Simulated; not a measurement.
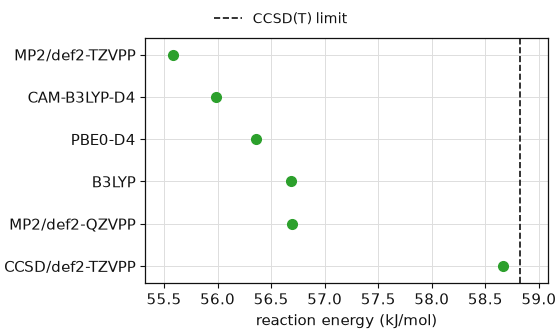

Electronic reaction energy of AlNH₄Se ([NH2][AlH][SeH]) + CH₅ClGe ([CH3][GeH2][Cl]) → CH₅ClGeSe ([CH3][GeH]([Cl])[SeH]) + AlNH₄ ([NH2][AlH2]) (SMILES in brackets) at several levels (functionals in def2-TZVPP unless a basis is named), isolated molecules at PBE0-D4 triple-zeta geometries, minima by their frequencies, no zero-point or thermal terms. The line is frozen-core CCSD(T) at the basis limit (MP2 extrapolated from triple and quadruple zeta, plus CCSD(T) less MP2 in a smaller set). No dispersion term is added to B3LYP. The distance of MP2/def2-TZVPP, MP2/def2-QZVPP and CCSD/def2-TZVPP to the limit includes basis error.

### What do zero-point energy and temperature add?

Zero-point change −3.7 kJ/mol; at 298.15 K and 1 bar the CCSD(T) limit plus thermal terms gives an enthalpy of reaction of 56.3 and a free energy of 59.1 kJ/mol (harmonic PBE0-D4 modes, ideal gas).

### Which level comes closest to the line (CCSD(T) limit), and which misses most?

Closest CCSD/def2-TZVPP (58.7 kJ/mol), against 58.8 kJ/mol; farthest MP2/def2-TZVPP (55.6 kJ/mol).

Known limits of this run: no scalar relativity up to krypton; outer-core shells are correlated without core-valence functions, which makes the correlated values less sure.
